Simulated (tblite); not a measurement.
Geometry relaxation, with input and output: C$_{4}$H$_{8}$F$_{2}$O$_{2}$Si (part 1 of 4)

System: C$_{4}$H$_{8}$F$_{2}$O$_{2}$Si, SMILES O=C(O[SiH3])C(CF)CF.
Method: GFN2-xTB geometry optimisation, gas phase (tblite 0.8.0).

It belongs to a series of runs on one base structure; here: constitutional isomer.

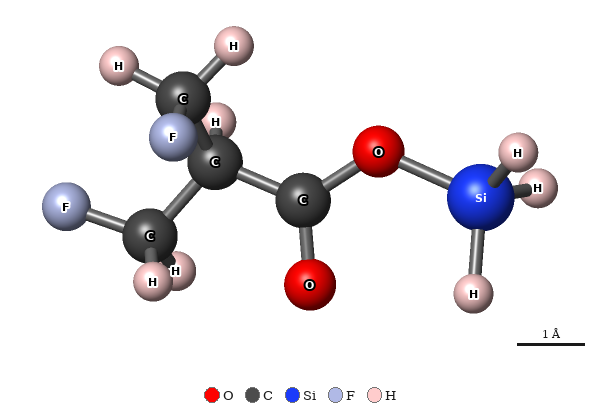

The structure as given in the input (ball-and-stick view, seen at a tilt). Bond lengths as drawn: C–C 1.48 to 1.51 Å, C–F 1.36 to 1.37 Å, C–H 1.10 to 1.13 Å, C–O 1.27 to 1.38 Å, H–Si 1.45 to 1.47 Å and O–Si 1.73 Å.

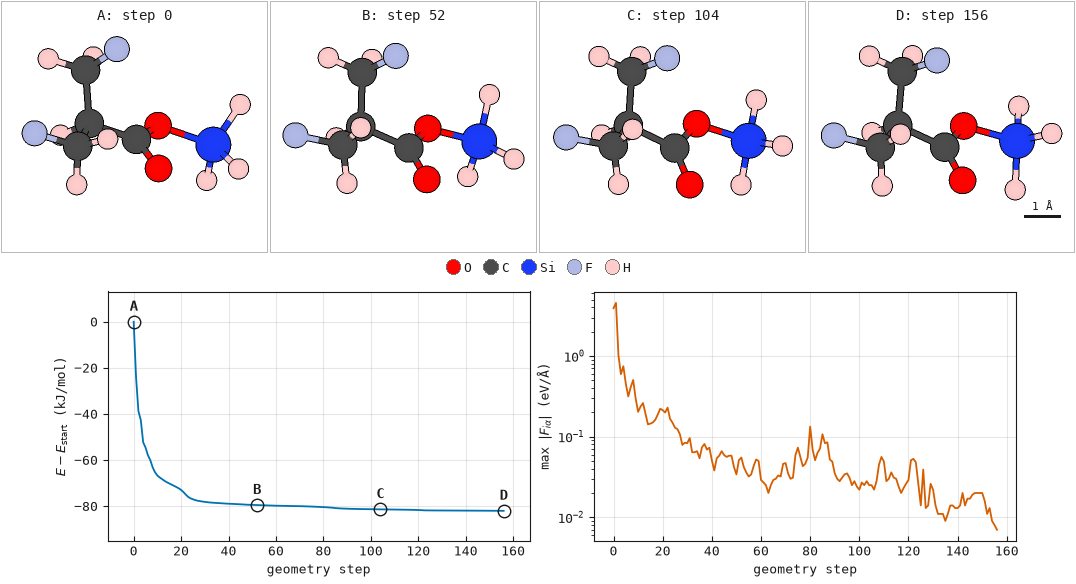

Frames of the relaxation (ball-and-stick view, seen at a tilt) above the curves, on which the letters mark them (steps are counted from 0).

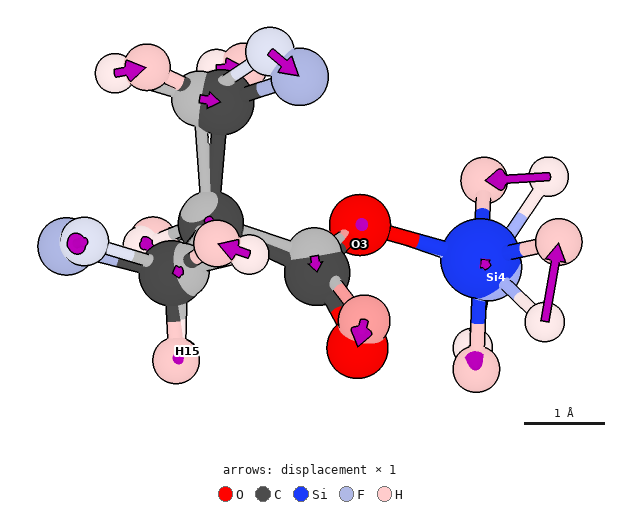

Start (faint) and end (solid) with the displacements as pink arrows, at true length (ball-and-stick view, seen at a tilt). The two geometries are laid on each other by the best rigid fit. Over 156 geometry steps the energy falls by 82.0 kJ/mol. The largest force component goes from 3.9 to 0.007 eV/Å. The largest move after the best rigid fit is that of H12, 1.02 Å. By element the largest moves are H 1.02 Å, F 0.49 Å, O 0.40 Å, C 0.28 Å, Si 0.15 Å. Distances before and after: O1–C2 1.273 → 1.200 Å, C2–O3 1.384 → 1.316 Å, O3–Si4 1.730 → 1.674 Å, C2–C5 1.480 → 1.524 Å. Among the angles that change: O3–C2–C5 125.1° → 112.7°, O3–Si4–H11 109.3° → 96.9°, H10–Si4–H12 105.8° → 112.7°. (Atoms are counted from 1 in the order of the input.)

These pictures come from the run below.

Input file
```
{"job": {"kind": "relax", "xc": "GFN2-xTB", "basis": "xTB"}, "charge": 0, "multiplicity": 1}
O      0.799200    -0.603800     1.294300
C      0.455100    -0.225100     0.129100
O      1.432100     0.325600    -0.681900
Si     3.079400     0.552200    -0.204600
C     -0.959600    -0.421800    -0.257200
C     -1.713500    -1.054700     0.882500
F     -3.036500    -1.271200     0.610500
C     -1.604800     0.859400    -0.743100
F     -1.629100     1.853300     0.191400
H      3.889500    -0.496900    -0.850100
H      3.514700     1.875200    -0.602400
H      3.249300     0.356000     1.244900
H     -1.064500    -1.144400    -1.108800
H     -1.529600    -0.432200     1.774700
H     -1.231800    -2.040400     1.038300
H     -2.651800     0.661600    -1.124600
H     -1.005000     1.219300    -1.602800
```

The first line tells a small driver script what to run in tblite; the rest is the geometry in Å.

Launched with:
```bash
OMP_NUM_THREADS=1 python <driver script> task.json out
```

The program's output
```
step      E/eV     max force
  0    -871.08332    5.410
  1    -871.33300    5.041
  2    -871.48539    1.140
  3    -871.52558    0.656
  4    -871.62539    0.833
  5    -871.64867    0.522
  6    -871.68345    0.375
  7    -871.70503    0.429
  8    -871.73762    0.527
  9    -871.75995    0.371
 10    -871.77468    0.287
 11    -871.78344    0.250
 12    -871.79106    0.297
 13    -871.79846    0.224
 14    -871.80489    0.194
 15    -871.81023    0.180
 16    -871.81537    0.189
 17    -871.82077    0.180
 18    -871.82636    0.216
 19    -871.83231    0.260
 20    -871.83950    0.264
 21    -871.84915    0.239
 22    -871.86082    0.251
 23    -871.87091    0.184
 24    -871.87725    0.154
 25    -871.88157    0.134
 26    -871.88519    0.144
 27    -871.88807    0.119
 28    -871.89008    0.097
 29    -871.89161    0.097
 30    -871.89308    0.102
 31    -871.89453    0.109
 32    -871.89575    0.077
 33    -871.89664    0.069
 34    -871.89730    0.071
 35    -871.89788    0.059
 36    -871.89854    0.076
 37    -871.89933    0.086
 38    -871.90016    0.085
 39    -871.90084    0.082
 40    -871.90130    0.054
 41    -871.90167    0.044
 42    -871.90210    0.056
 43    -871.90262    0.072
 44    -871.90323    0.078
 45    -871.90390    0.064
 46    -871.90463    0.064
 47    -871.90534    0.066
 48    -871.90592    0.068
 49    -871.90631    0.054
 50    -871.90660    0.046
 51    -871.90692    0.058
 52    -871.90734    0.066
 53    -871.90781    0.048
 54    -871.90811    0.039
 55    -871.90835    0.040
 56    -871.90865    0.042
 57    -871.90904    0.053
 58    -871.90950    0.053
 59    -871.90996    0.051
 60    -871.91030    0.033
 61    -871.91047    0.027
 62    -871.91056    0.027
 63    -871.91066    0.025
 64    -871.91080    0.033
 65    -871.91098    0.036
 66    -871.91118    0.035
 67    -871.91137    0.038
 68    -871.91159    0.039
 69    -871.91190    0.050
 70    -871.91228    0.051
 71    -871.91262    0.044
 72    -871.91290    0.040
 73    -871.91318    0.038
 74    -871.91359    0.065
 75    -871.91410    0.079
 76    -871.91456    0.059
 77    -871.91493    0.051
 78    -871.91533    0.054
 79    -871.91588    0.069
 80    -871.91651    0.140
 81    -871.91712    0.086
 82    -871.91785    0.060
 83    -871.91872    0.070
 84    -871.91953    0.088
 85    -871.92096    0.131
 86    -871.92188    0.098
 87    -871.92248    0.105
 88    -871.92303    0.067
 89    -871.92340    0.056
 90    -871.92397    0.047
 91    -871.92421    0.038
 92    -871.92454    0.037
 93    -871.92475    0.033
 94    -871.92499    0.036
 95    -871.92522    0.036
 96    -871.92540    0.037
 97    -871.92553    0.030
 98    -871.92564    0.031
 99    -871.92575    0.028
100    -871.92585    0.024
101    -871.92592    0.027
102    -871.92599    0.025
103    -871.92605    0.029
104    -871.92613    0.026
105    -871.92620    0.029
106    -871.92628    0.027
107    -871.92640    0.033
108    -871.92659    0.049
109    -871.92688    0.057
110    -871.92723    0.049
111    -871.92753    0.033
112    -871.92780    0.039
113    -871.92807    0.045
114    -871.92835    0.039
115    -871.92856    0.031
116    -871.92866    0.032
117    -871.92879    0.024
118    -871.92896    0.028
119    -871.92924    0.032
120    -871.92970    0.038
121    -871.93036    0.061
122    -871.93088    0.058
123    -871.93131    0.057
124    -871.93149    0.028
125    -871.93159    0.016
126    -871.93161    0.044
127    -871.93166    0.015
128    -871.93169    0.014
129    -871.93175    0.033
130    -871.93181    0.025
131    -871.93187    0.019
132    -871.93191    0.017
133    -871.93195    0.014
134    -871.93197    0.013
135    -871.93201    0.013
136    -871.93205    0.014
137    -871.93209    0.016
138    -871.93212    0.015
139    -871.93216    0.014
140    -871.93220    0.014
141    -871.93226    0.016
142    -871.93232    0.021
143    -871.93238    0.014
144    -871.93245    0.018
145    -871.93252    0.021
146    -871.93261    0.023
147    -871.93270    0.024
148    -871.93280    0.024
149    -871.93291    0.027
150    -871.93304    0.026
151    -871.93316    0.023
152    -871.93324    0.016
153    -871.93327    0.016
154    -871.93329    0.010
155    -871.93331    0.010
156    -871.93333    0.008
```

Trajectory as extended XYZ (Å, eV, eV/Å), 47 of the 157 frames kept, from step=0 to step=156
```
17
Properties=species:S:1:pos:R:3:forces:R:3 step=0 energy=-871.08332
O     0.7992   -0.6038    1.2943   -0.9270   1.2310  -3.7610
C     0.4551   -0.2251    0.1291    3.9160  -0.6540   3.6750
O     1.4321    0.3256   -0.6819   -1.3950  -0.7060   1.1750
Si    3.0794    0.5522   -0.2046   -0.4080  -0.7170   0.4650
C    -0.9596   -0.4218   -0.2572   -0.6980  -0.3200  -1.8590
C    -1.7135   -1.0547    0.8825    0.8330  -0.6540   0.9600
F    -3.0365   -1.2712    0.6105    0.3440   0.3400   0.0510
C    -1.6048    0.8594   -0.7431   -0.5150   0.3570  -1.4010
F    -1.6291    1.8533    0.1914   -0.0800  -0.2590  -0.0400
H     3.8895   -0.4969   -0.8501   -0.3850   0.1130  -0.1320
H     3.5147    1.8752   -0.6024   -0.3440   0.1640  -0.2010
H     3.2493    0.3560    1.2449   -0.1770   0.1560  -0.3050
H    -1.0645   -1.1444   -1.1088    0.4240   0.5430   0.2180
H    -1.5296   -0.4322    1.7747   -0.7490  -0.2590  -0.0580
H    -1.2318   -2.0404    1.0383   -0.4290   0.1880   0.2840
H    -2.6518    0.6616   -1.1246    0.7920   0.2910   0.6730
H    -1.0050    1.2193   -1.6028   -0.2020   0.1850   0.2560
17
Properties=species:S:1:pos:R:3:forces:R:3 step=3 energy=-871.52558
O     0.8024   -0.5952    1.2713    0.1570   0.0790  -0.2480
C     0.5112   -0.2278    0.1571    0.0880  -0.2620   0.5950
O     1.4098    0.3118   -0.6534    0.0710  -0.0060   0.1370
Si    3.0643    0.5343   -0.1952   -0.2160  -0.1110   0.0500
C    -0.9612   -0.4223   -0.2913    0.3220   0.0080  -0.0840
C    -1.6916   -1.0644    0.8935    0.2670   0.0560  -0.1170
F    -3.0218   -1.2598    0.6152    0.2640   0.1970   0.0620
C    -1.6117    0.8660   -0.7744    0.2080   0.0090  -0.1310
F    -1.6317    1.8420    0.1876   -0.0290  -0.1930  -0.0780
H     3.8742   -0.4943   -0.8559   -0.3420  -0.0070  -0.1580
H     3.4981    1.8750   -0.6082   -0.4550  -0.1670  -0.0860
H     3.2424    0.3610    1.2383   -0.1410   0.0840   0.0080
H    -1.0491   -1.1352   -1.1139    0.3500   0.0640  -0.2600
H    -1.5554   -0.4382    1.7772   -0.4150  -0.0610   0.0860
H    -1.2422   -2.0438    1.0513   -0.0910  -0.1710   0.2760
H    -2.6363    0.6716   -1.1062   -0.0450   0.1320   0.1770
H    -1.0084    1.2311   -1.6030    0.0070   0.3500  -0.2290
17
Properties=species:S:1:pos:R:3:forces:R:3 step=7 energy=-871.70503
O     0.8491   -0.6158    1.3069   -0.0870   0.0850  -0.4110
C     0.5413   -0.2465    0.1986   -0.0390  -0.1550   0.3290
O     1.4068    0.3070   -0.6271   -0.0320  -0.0250   0.0610
Si    3.0266    0.5126   -0.1836    0.0400  -0.1120   0.1060
C    -0.9032   -0.4325   -0.3031    0.0090   0.1890   0.1360
C    -1.6526   -1.0651    0.8883   -0.2440   0.0570  -0.1580
F    -2.9816   -1.2200    0.6010   -0.1540  -0.1020  -0.2710
C    -1.5700    0.8648   -0.8032   -0.0410   0.0690   0.1550
F    -1.6221    1.8132    0.1859    0.2190   0.0050   0.0270
H     3.7844   -0.5055   -0.9002   -0.1520  -0.1200  -0.0890
H     3.3758    1.8412   -0.6355   -0.1920   0.2180  -0.1590
H     3.2087    0.3814    1.2505   -0.0210   0.0250   0.0180
H    -0.9452   -1.1134   -1.1633    0.2370  -0.0190   0.1360
H    -1.6268   -0.4456    1.7862    0.2340   0.1420  -0.0440
H    -1.2583   -2.0610    1.1096    0.0520   0.0570  -0.0040
H    -2.6241    0.6895   -1.0730    0.2680  -0.1520  -0.0640
H    -1.0156    1.3076   -1.6479   -0.0980  -0.1630   0.2320
17
Properties=species:S:1:pos:R:3:forces:R:3 step=10 energy=-871.77468
O     0.8647   -0.6385    1.3179    0.0560  -0.0390   0.0220
C     0.5489   -0.2545    0.2227   -0.1060   0.0270   0.0460
O     1.3976    0.3019   -0.6136    0.0300  -0.0350   0.1700
Si    3.0200    0.5024   -0.1733   -0.0930   0.0580  -0.0850
C    -0.8820   -0.4297   -0.2864    0.0030   0.1290  -0.0560
C    -1.6738   -1.0616    0.8775    0.1330   0.0980  -0.1520
F    -2.9926   -1.2179    0.5382    0.1300  -0.0620   0.0000
C    -1.5434    0.8668   -0.7850   -0.0140   0.0040   0.0370
F    -1.5774    1.8139    0.2033    0.0560  -0.0130   0.0370
H     3.7085   -0.5351   -0.9399   -0.0590  -0.0070   0.0600
H     3.2700    1.8466   -0.6737   -0.0490   0.0190  -0.0410
H     3.1890    0.3955    1.2693    0.0570   0.0170  -0.1250
H    -0.8441   -1.0967   -1.1576   -0.0560  -0.0650   0.1340
H    -1.6196   -0.4272    1.7707   -0.1250   0.0490  -0.1750
H    -1.2599   -2.0441    1.1323   -0.1380   0.0270  -0.1090
H    -2.5820    0.6669   -1.0720   -0.0260  -0.0470   0.1110
H    -1.0308    1.3234   -1.6403    0.2030  -0.1610   0.1240
17
Properties=species:S:1:pos:R:3:forces:R:3 step=14 energy=-871.80489
O     0.8721   -0.6581    1.3306   -0.0640  -0.0130   0.0580
C     0.5459   -0.2535    0.2464    0.0890  -0.0750   0.0490
O     1.3919    0.3008   -0.5882   -0.0750   0.1050  -0.0500
Si    3.0064    0.5103   -0.1847    0.0510   0.0390  -0.0360
C    -0.8708   -0.4188   -0.2832    0.0160  -0.1420   0.0670
C    -1.6691   -1.0496    0.8551   -0.1370  -0.0870   0.1070
F    -2.9795   -1.2276    0.5062   -0.1110   0.0130  -0.1260
C    -1.5333    0.8690   -0.7719    0.0810  -0.0320  -0.0060
F    -1.5507    1.8139    0.2188   -0.0090  -0.0110  -0.0100
H     3.6685   -0.5475   -0.9429    0.0110   0.0040   0.0210
H     3.2204    1.8541   -0.6981    0.0100   0.0350  -0.0520
H     3.1960    0.4055    1.2518    0.0880   0.0350  -0.0390
H    -0.8172   -1.1029   -1.1354   -0.0470  -0.0170  -0.0720
H    -1.6408   -0.4050    1.7350   -0.0880   0.0810   0.0510
H    -1.2795   -2.0337    1.1183    0.0930  -0.0650   0.0020
H    -2.5721    0.6533   -1.0493    0.0270   0.1120   0.0590
H    -0.9950    1.3018   -1.6184    0.0670   0.0190  -0.0230
17
Properties=species:S:1:pos:R:3:forces:R:3 step=17 energy=-871.82077
O     0.8722   -0.6743    1.3519    0.0690   0.0800  -0.1160
C     0.5538   -0.2638    0.2672   -0.1370  -0.0800  -0.0090
O     1.3785    0.3151   -0.5734    0.0250  -0.0070   0.1620
Si    3.0012    0.5226   -0.1990   -0.0380   0.0040   0.0030
C    -0.8608   -0.4331   -0.2724   -0.0670   0.0360  -0.0200
C    -1.6829   -1.0538    0.8544   -0.0480  -0.0040  -0.0580
F    -2.9839   -1.2314    0.4662   -0.0410  -0.0370  -0.0390
C    -1.5119    0.8644   -0.7640    0.0400  -0.0160   0.0350
F    -1.5326    1.8111    0.2281    0.0890  -0.0400  -0.0270
H     3.6412   -0.5555   -0.9432    0.0530  -0.0020  -0.0300
H     3.1855    1.8629   -0.7241    0.0610   0.0740  -0.0750
H     3.2146    0.4190    1.2336    0.0810   0.0510  -0.0110
H    -0.8047   -1.1094   -1.1324   -0.0430  -0.0100  -0.0040
H    -1.6748   -0.3815    1.7172   -0.0920  -0.1140   0.0440
H    -1.2823   -2.0358    1.1128   -0.0350   0.0000   0.1450
H    -2.5604    0.6630   -1.0243    0.1470   0.0830  -0.0630
H    -0.9596    1.2924   -1.6086   -0.0640  -0.0180   0.0610
17
Properties=species:S:1:pos:R:3:forces:R:3 step=20 energy=-871.83950
O     0.8774   -0.6831    1.3645   -0.0170  -0.1270   0.1000
C     0.5452   -0.2828    0.2834    0.0520   0.1500  -0.0230
O     1.3641    0.3342   -0.5378    0.0000  -0.0170  -0.0780
Si    2.9942    0.5418   -0.2176    0.0240   0.0370   0.0020
C    -0.8639   -0.4510   -0.2628    0.0040  -0.0020  -0.0230
C    -1.7102   -1.0631    0.8497    0.0450   0.0020  -0.0310
F    -2.9987   -1.2454    0.4166    0.0720  -0.1060   0.0620
C    -1.4825    0.8575   -0.7496   -0.0300   0.0750   0.0010
F    -1.4980    1.8048    0.2372    0.1680   0.0500   0.1330
H     3.6282   -0.5601   -0.9431   -0.0130   0.0880  -0.0300
H     3.1696    1.8841   -0.7636    0.0210  -0.1050  -0.0200
H     3.2563    0.4435    1.2081    0.0560   0.0770   0.0010
H    -0.8120   -1.1211   -1.1290   -0.0340  -0.0110   0.0360
H    -1.7306   -0.3762    1.7052   -0.0960  -0.2010  -0.0310
H    -1.2922   -2.0375    1.1279   -0.2130   0.0920   0.1260
H    -2.5294    0.6905   -1.0097   -0.0790  -0.0370  -0.1680
H    -0.9246    1.2758   -1.5891    0.0380   0.0370  -0.0560
```

Timing: a run of the GFN2-xTB geometry optimisation behind this (17 atoms in its input) took 1.1 s of wall time on one thread of Arm Neoverse V1, with a peak memory of 0.18 GiB. The host was shared with other jobs, which can slow a run.
